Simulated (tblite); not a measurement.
# Geometry relaxation of CH₃BrFSi

The run: geometry relaxation of CH₃BrFSi, multiplicity 2. Method and program: GFN1-xTB, U-SCC (tblite 0.8.0).

The geometry comes from this level: GFN2-xTB.

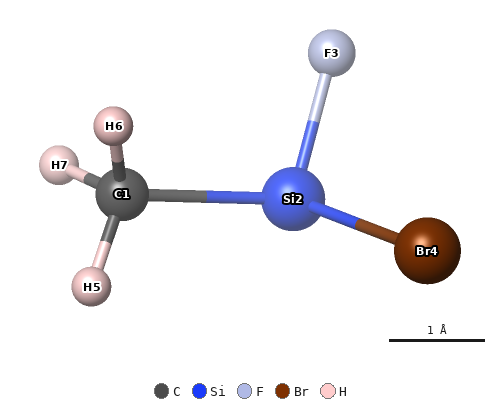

Figure 1. The starting structure (ball-and-stick view, seen at a tilt; atoms are numbered from 1 in the order of the input). Bond lengths as drawn: Br–Si 2.23 Å, C–H 1.09 Å, C–Si 1.89 Å and F–Si 1.62 Å.

## Input (script.py)
```python
import json
import numpy as np
from tblite.interface import Calculator
from tblite.interface import symbols_to_numbers
from scipy.optimize import minimize

symbols = list(map(str, np.loadtxt("geom.xyz", skiprows=2, usecols=0, dtype=str, ndmin=1)))
numbers = np.array(symbols_to_numbers(symbols))
positions = np.loadtxt("geom.xyz", skiprows=2, usecols=(1, 2, 3), ndmin=2) / 0.5291772

xtb = Calculator("GFN1-xTB", numbers, positions, charge=0, uhf=1)
xtb.set("verbosity", 0)
xtb.set("accuracy", 0.01)
xtb.add("spin-polarization", 1.0)
last, frames, energies, grads = [None], [], [], []

def fun(x):
    xtb.update(x.reshape(-1, 3))
    last[0] = xtb.singlepoint(last[0])
    return float(last[0].get('energy')), last[0].get('gradient').ravel()

def show(x):
    e, g = fun(x)
    frames.append(x.reshape(-1, 3).tolist())
    energies.append(e)
    grads.append(g.reshape(-1, 3).tolist())
    print(f"{len(energies) - 1:4d} {e:16.9f} {np.abs(g).max():12.3e} {np.linalg.norm(g):12.3e}")

print("step      energy/Eh       max grad     grad norm")
show(positions.ravel())
opt = minimize(fun, positions.ravel(), jac=True, method="BFGS", callback=show, options={"gtol": 3e-05, "maxiter": 500})
print("converged:", opt.success, "-", opt.message)
fun(opt.x)
sp = last[0]
final = opt.x.reshape(-1, 3)
print("final geometry (angstrom)")
for s, p in zip(symbols, final * 0.529177210903):
    print(f"{s:<2} {p[0]:12.6f} {p[1]:12.6f} {p[2]:12.6f}")
print(f"Energy: {sp.get('energy') * 27.211386:.8f} eV")
eps = np.atleast_2d(sp.get("orbital-energies")) * 27.211386
occ = np.atleast_2d(sp.get("orbital-occupations"))
filled = occ.sum(axis=0) if eps.shape[0] == 1 else occ[0]
homo = np.nonzero(filled > 0.5)[0].max()
print(f"HOMO {eps[0, homo]:.4f} eV")
if homo + 1 < eps.shape[1]:
    print(f"LUMO {eps[0, homo + 1]:.4f} eV, gap {eps[0, homo + 1] - eps[0, homo]:.4f} eV")
mu = sp.get("dipole") * 2.541746
print(f"dipole: {np.linalg.norm(mu):.4f} D, components " + " ".join(f"{c:.4f}" for c in mu))
q = sp.get("charges")
print("Charges:", " ".join(f"{s}{i + 1}={c:+.4f}" for i, (s, c) in enumerate(zip(symbols, q))))
out = {k: np.asarray(sp.get(k)).tolist() for k in ("energy", "gradient", "charges", "dipole", "orbital-energies", "orbital-occupations")}
out.update(symbols=symbols, positions=(positions * 0.529177210903).tolist(), final=final.tolist(), frames=frames, step_energies=energies, grads=grads, success=bool(opt.success))
json.dump(out, open("results.json", "w"))
```

## File geom.xyz
```
7
start geometry
C      0.050690     0.861920    -0.197050
Si     0.392960    -1.000290    -0.255780
F      1.107390    -1.365500     1.152900
Br    -1.485480    -2.207910    -0.173270
H     -0.544720     1.181560    -1.046400
H     -0.496390     1.100380     0.714510
H      0.975550     1.429850    -0.194920
```

Machine: 1 thread of Intel Xeon @ 2.50GHz (Skylake/Cascade Lake), 189 GiB of memory available, shared host.

Run as:
```bash
python script.py
```

## What the program printed
```
step      energy/Eh       max grad     grad norm
   0    -14.673261434    1.380e-02    2.504e-02
   1    -14.673789118    1.000e-02    1.753e-02
   2    -14.674388244    4.909e-03    1.010e-02
   3    -14.674500384    4.038e-03    8.501e-03
   4    -14.674641931    2.485e-03    4.971e-03
   5    -14.674677823    2.074e-03    4.376e-03
   6    -14.674713644    2.671e-03    4.034e-03
   7    -14.674741677    2.021e-03    3.223e-03
   8    -14.674756420    9.311e-04    2.214e-03
   9    -14.674763466    6.817e-04    1.910e-03
  10    -14.674770369    7.820e-04    2.011e-03
  11    -14.674778847    9.350e-04    2.037e-03
  12    -14.674785298    6.900e-04    1.571e-03
  13    -14.674788456    5.717e-04    1.040e-03
  14    -14.674789997    3.945e-04    8.565e-04
  15    -14.674791310    4.951e-04    8.741e-04
  16    -14.674792835    5.954e-04    9.499e-04
  17    -14.674794508    5.043e-04    9.489e-04
  18    -14.674795928    3.525e-04    7.627e-04
  19    -14.674796691    2.435e-04    4.566e-04
  20    -14.674796945    1.407e-04    2.644e-04
  21    -14.674797042    1.362e-04    2.323e-04
  22    -14.674797154    1.280e-04    2.723e-04
  23    -14.674797333    1.864e-04    3.456e-04
  24    -14.674797600    2.056e-04    3.891e-04
  25    -14.674797836    1.525e-04    3.187e-04
  26    -14.674797963    1.169e-04    2.212e-04
  27    -14.674798043    1.220e-04    2.041e-04
  28    -14.674798125    1.251e-04    2.310e-04
  29    -14.674798230    1.358e-04    2.356e-04
  30    -14.674798310    8.514e-05    1.660e-04
  31    -14.674798344    5.906e-05    9.938e-05
  32    -14.674798358    5.522e-05    9.427e-05
  33    -14.674798378    6.627e-05    1.183e-04
  34    -14.674798411    7.838e-05    1.498e-04
  35    -14.674798460    8.133e-05    1.647e-04
  36    -14.674798506    6.196e-05    1.313e-04
  37    -14.674798527    4.485e-05    9.270e-05
  38    -14.674798542    4.391e-05    9.304e-05
  39    -14.674798561    5.285e-05    1.250e-04
  40    -14.674798595    8.945e-05    1.696e-04
  41    -14.674798654    1.266e-04    2.192e-04
  42    -14.674798755    1.615e-04    2.664e-04
  43    -14.674798906    1.774e-04    2.845e-04
  44    -14.674799011    1.311e-04    2.116e-04
  45    -14.674799055    5.876e-05    1.102e-04
  46    -14.674799073    3.447e-05    6.640e-05
  47    -14.674799080    3.391e-05    7.371e-05
  48    -14.674799092    4.118e-05    8.926e-05
  49    -14.674799113    6.195e-05    1.114e-04
  50    -14.674799152    8.588e-05    1.407e-04
  51    -14.674799221    1.134e-04    1.774e-04
  52    -14.674799333    1.409e-04    2.171e-04
  53    -14.674799484    1.477e-04    2.349e-04
  54    -14.674799570    1.073e-04    1.886e-04
  55    -14.674799642    5.752e-05    1.095e-04
  56    -14.674799664    4.789e-05    8.523e-05
  57    -14.674799676    4.060e-05    7.173e-05
  58    -14.674799688    2.736e-05    5.125e-05
converged: True - Optimization terminated successfully.
final geometry (angstrom)
C      0.050813     0.852645    -0.196826
Si     0.409762    -1.051517    -0.249375
F      1.150084    -1.326445     1.147286
Br    -1.535352    -2.208746    -0.183709
H     -0.535441     1.196492    -1.050603
H     -0.511518     1.098272     0.709771
H      0.971652     1.439309    -0.176554
Energy: -399.32163878 eV
HOMO -9.1495 eV
LUMO -4.9199 eV, gap 4.2296 eV
dipole: 2.4337 D, components 0.8404 1.8316 -1.3645
Charges: C1=-0.1576 Si2=+0.3782 F3=-0.2488 Br4=-0.0933 H5=+0.0318 H6=+0.0500 H7=+0.0397
```

## Trajectory as extended XYZ (Å, eV, eV/Å), 15 of the 59 frames kept, from step=0 to step=58
```
7
Properties=species:S:1:pos:R:3:forces:R:3 step=0 energy=-399.27978
C     0.0507    0.8619   -0.1971   -0.0631   0.1469   0.0762
Si    0.3930   -1.0003   -0.2558    0.7097  -0.6277   0.2631
F     1.1074   -1.3655    1.1529   -0.0276   0.2221  -0.2746
Br   -1.4855   -2.2079   -0.1733   -0.5529  -0.2710  -0.0672
H    -0.5447    1.1816   -1.0464   -0.0923   0.1705  -0.1134
H    -0.4964    1.1004    0.7145   -0.0863   0.1467   0.1155
H     0.9756    1.4299   -0.1949    0.1125   0.2125   0.0004
7
Properties=species:S:1:pos:R:3:forces:R:3 step=4 energy=-399.31735
C     0.0502    0.8651   -0.1951    0.0248  -0.0915  -0.0082
Si    0.4193   -1.0426   -0.2547   -0.1278  -0.0302   0.0343
F     1.1187   -1.3522    1.1537    0.0917   0.0557   0.0260
Br   -1.5164   -2.2210   -0.1806    0.0048   0.0291  -0.0572
H    -0.5480    1.1938   -1.0490    0.0415   0.0191   0.0711
H    -0.5011    1.1119    0.7201    0.0451   0.0027  -0.0749
H     0.9773    1.4451   -0.1943   -0.0801   0.0151   0.0089
7
Properties=species:S:1:pos:R:3:forces:R:3 step=8 energy=-399.32047
C     0.0530    0.8559   -0.1960   -0.0050   0.0153  -0.0016
Si    0.4117   -1.0515   -0.2493    0.0196   0.0401   0.0385
F     1.1311   -1.3430    1.1557    0.0220   0.0339  -0.0192
Br   -1.5236   -2.2209   -0.1887   -0.0479  -0.0093  -0.0211
H    -0.5445    1.1974   -1.0426   -0.0103  -0.0225  -0.0246
H    -0.4975    1.1134    0.7140   -0.0072  -0.0320   0.0247
H     0.9699    1.4487   -0.1932    0.0288  -0.0255   0.0033
7
Properties=species:S:1:pos:R:3:forces:R:3 step=12 energy=-399.32125
C     0.0526    0.8559   -0.1961   -0.0089   0.0078   0.0077
Si    0.4093   -1.0489   -0.2438   -0.0279  -0.0355  -0.0326
F     1.1389   -1.3350    1.1551    0.0108   0.0168   0.0193
Br   -1.5305   -2.2204   -0.1943    0.0286   0.0348  -0.0019
H    -0.5449    1.1946   -1.0443   -0.0017  -0.0070  -0.0018
H    -0.4974    1.1086    0.7158   -0.0073  -0.0026   0.0077
H     0.9720    1.4452   -0.1923    0.0064  -0.0143   0.0017
7
Properties=species:S:1:pos:R:3:forces:R:3 step=17 energy=-399.32150
C     0.0515    0.8548   -0.1953    0.0011  -0.0128  -0.0028
Si    0.4087   -1.0513   -0.2449    0.0259   0.0246  -0.0118
F     1.1414   -1.3287    1.1551    0.0001   0.0033   0.0063
Br   -1.5309   -2.2157   -0.1962   -0.0221  -0.0051   0.0039
H    -0.5452    1.1929   -1.0444    0.0005   0.0007   0.0067
H    -0.4985    1.1068    0.7171    0.0011  -0.0030  -0.0061
H     0.9729    1.4413   -0.1915   -0.0067  -0.0077   0.0039
7
Properties=species:S:1:pos:R:3:forces:R:3 step=21 energy=-399.32157
C     0.0511    0.8533   -0.1952    0.0008   0.0015  -0.0035
Si    0.4104   -1.0508   -0.2461   -0.0007  -0.0036   0.0017
F     1.1419   -1.3260    1.1552   -0.0003  -0.0007   0.0002
Br   -1.5319   -2.2136   -0.1964    0.0019   0.0042   0.0022
H    -0.5453    1.1923   -1.0438   -0.0023   0.0030  -0.0012
H    -0.4989    1.1058    0.7170    0.0004  -0.0070  -0.0022
H     0.9727    1.4390   -0.1908    0.0003   0.0027   0.0028
7
Properties=species:S:1:pos:R:3:forces:R:3 step=25 energy=-399.32159
C     0.0513    0.8531   -0.1964    0.0015  -0.0047   0.0014
Si    0.4112   -1.0513   -0.2464    0.0029   0.0007   0.0065
F     1.1420   -1.3256    1.1558   -0.0036   0.0019  -0.0078
Br   -1.5322   -2.2119   -0.1955   -0.0011   0.0009   0.0015
H    -0.5460    1.1933   -1.0439    0.0044   0.0009  -0.0029
H    -0.4989    1.1030    0.7162   -0.0043  -0.0036   0.0048
H     0.9725    1.4393   -0.1896    0.0001   0.0040  -0.0034
7
Properties=species:S:1:pos:R:3:forces:R:3 step=29 energy=-399.32160
C     0.0515    0.8527   -0.1966   -0.0006   0.0041   0.0017
Si    0.4116   -1.0513   -0.2464   -0.0030  -0.0006  -0.0070
F     1.1420   -1.3250    1.1555    0.0030  -0.0011   0.0045
Br   -1.5325   -2.2108   -0.1950   -0.0007   0.0003   0.0013
H    -0.5455    1.1936   -1.0442    0.0036  -0.0024   0.0012
H    -0.4994    1.1012    0.7163    0.0003  -0.0011  -0.0024
H     0.9723    1.4398   -0.1895   -0.0027   0.0008   0.0006
7
Properties=species:S:1:pos:R:3:forces:R:3 step=33 energy=-399.32161
C     0.0516    0.8527   -0.1967    0.0009  -0.0019  -0.0002
Si    0.4117   -1.0514   -0.2468    0.0007   0.0005   0.0018
F     1.1421   -1.3251    1.1555   -0.0003   0.0002  -0.0034
Br   -1.5328   -2.2104   -0.1945   -0.0006   0.0001   0.0008
H    -0.5450    1.1936   -1.0444   -0.0003  -0.0015  -0.0015
H    -0.4996    1.1002    0.7161   -0.0013   0.0013   0.0002
H     0.9720    1.4403   -0.1893    0.0010   0.0012   0.0024
7
Properties=species:S:1:pos:R:3:forces:R:3 step=37 energy=-399.32161
C     0.0520    0.8527   -0.1967   -0.0008  -0.0012   0.0000
Si    0.4116   -1.0515   -0.2472    0.0005   0.0006   0.0012
F     1.1424   -1.3250    1.1548    0.0017  -0.0015  -0.0005
Br   -1.5332   -2.2098   -0.1937    0.0000   0.0006   0.0004
H    -0.5444    1.1928   -1.0448    0.0006   0.0019  -0.0011
H    -0.5002    1.0998    0.7157   -0.0023   0.0008   0.0001
H     0.9718    1.4411   -0.1881    0.0002  -0.0011  -0.0002
7
Properties=species:S:1:pos:R:3:forces:R:3 step=41 energy=-399.32161
C     0.0519    0.8525   -0.1966   -0.0022   0.0065   0.0004
Si    0.4117   -1.0514   -0.2471   -0.0014  -0.0022  -0.0027
F     1.1432   -1.3254    1.1543    0.0028  -0.0017   0.0028
Br   -1.5334   -2.2094   -0.1932    0.0008   0.0007   0.0006
H    -0.5438    1.1927   -1.0453    0.0016   0.0002   0.0021
H    -0.5012    1.0998    0.7154    0.0009  -0.0003  -0.0044
H     0.9717    1.4411   -0.1876   -0.0025  -0.0032   0.0011
7
Properties=species:S:1:pos:R:3:forces:R:3 step=46 energy=-399.32163
C     0.0514    0.8525   -0.1965    0.0002  -0.0001  -0.0002
Si    0.4119   -1.0514   -0.2474   -0.0008   0.0000  -0.0005
F     1.1468   -1.3274    1.1520   -0.0006   0.0014  -0.0007
Br   -1.5345   -2.2069   -0.1901    0.0001  -0.0018   0.0008
H    -0.5411    1.1926   -1.0475    0.0006   0.0014   0.0000
H    -0.5055    1.0994    0.7131   -0.0003  -0.0003  -0.0001
H     0.9709    1.4414   -0.1837    0.0008  -0.0006   0.0007
7
Properties=species:S:1:pos:R:3:forces:R:3 step=50 energy=-399.32163
C     0.0515    0.8526   -0.1966    0.0004  -0.0044  -0.0005
Si    0.4117   -1.0515   -0.2476    0.0000   0.0016   0.0009
F     1.1464   -1.3269    1.1520   -0.0005   0.0008  -0.0014
Br   -1.5344   -2.2075   -0.1900   -0.0001  -0.0014   0.0006
H    -0.5411    1.1929   -1.0473    0.0001   0.0025  -0.0022
H    -0.5053    1.0992    0.7130   -0.0016   0.0005   0.0025
H     0.9711    1.4412   -0.1836    0.0018   0.0004   0.0001
7
Properties=species:S:1:pos:R:3:forces:R:3 step=54 energy=-399.32164
C     0.0512    0.8528   -0.1968   -0.0013  -0.0055  -0.0011
Si    0.4099   -1.0516   -0.2493    0.0009   0.0018   0.0017
F     1.1488   -1.3258    1.1483    0.0001  -0.0006  -0.0010
Br   -1.5350   -2.2092   -0.1850   -0.0001   0.0003   0.0000
H    -0.5368    1.1961   -1.0495    0.0006   0.0019  -0.0048
H    -0.5100    1.0983    0.7104    0.0007   0.0013   0.0047
H     0.9720    1.4395   -0.1781   -0.0008   0.0008   0.0004
7
Properties=species:S:1:pos:R:3:forces:R:3 step=58 energy=-399.32164
C     0.0508    0.8526   -0.1968   -0.0005   0.0014  -0.0001
Si    0.4098   -1.0515   -0.2494   -0.0003  -0.0006  -0.0006
F     1.1501   -1.3264    1.1473    0.0000   0.0002   0.0003
Br   -1.5353   -2.2088   -0.1837    0.0001  -0.0001   0.0001
H    -0.5354    1.1965   -1.0506    0.0004  -0.0003  -0.0001
H    -0.5115    1.0983    0.7098    0.0013  -0.0002  -0.0003
H     0.9717    1.4393   -0.1766   -0.0010  -0.0005   0.0007
```

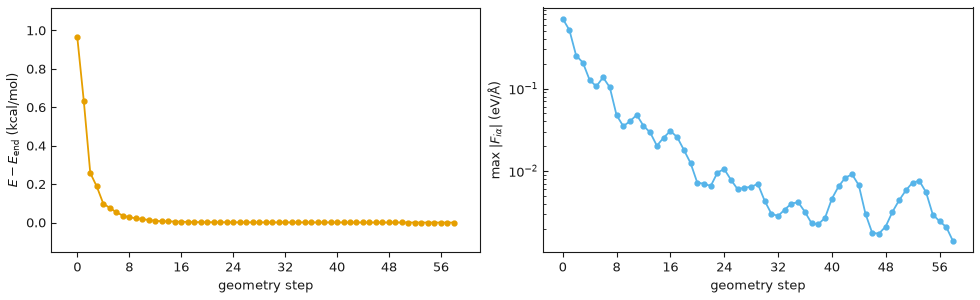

Figure 2. Progress of the relaxation, step by step (steps are counted from 0).

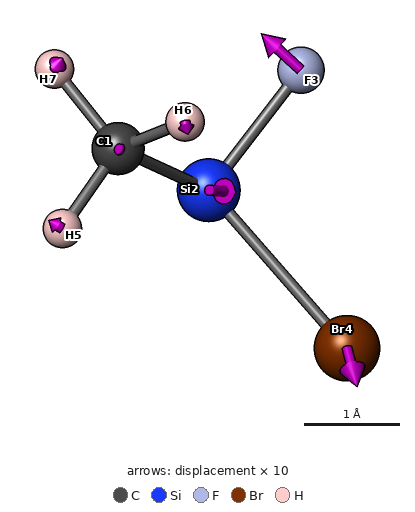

Figure 3. The starting structure with the displacements as pink arrows, magnified 10 times (ball-and-stick view, seen at a tilt). The two geometries are laid on each other by the best rigid fit. Over 58 geometry steps the energy falls by 0.97 kcal/mol. The largest force component goes from 0.71 to 0.0014 eV/Å. F3 moves most after the best rigid fit: 0.058 Å. Largest moves by element: F 0.058 Å, Si 0.054 Å, Br 0.051 Å, H 0.021 Å, C 0.009 Å. Distances before and after: C1–Si2 1.894 → 1.938 Å, Si2–Br4 2.235 → 2.264 Å, Si2–F3 1.621 → 1.604 Å, C1–H5 1.085 → 1.091 Å. Among the angles that change: F3–Si2–Br4 102.5° → 106.5°, C1–Si2–F3 105.9° → 103.3°, C1–Si2–Br4 112.2° → 110.0°. (Atoms are counted from 1 in the order of the input.)

## Key numbers

```json
{"quantity": "outcome", "value": "converged"}
{"quantity": "total energy", "value": "−14.674800 hartree"}
{"quantity": "basis functions", "value": "32"}
{"quantity": "largest force", "value": "0.002 eV/Å"}
{"quantity": "dipole moment", "value": "2.43 D"}
{"quantity": "wall time", "value": "2.4 s"}
{"quantity": "peak memory", "value": "0.084 GiB"}
```
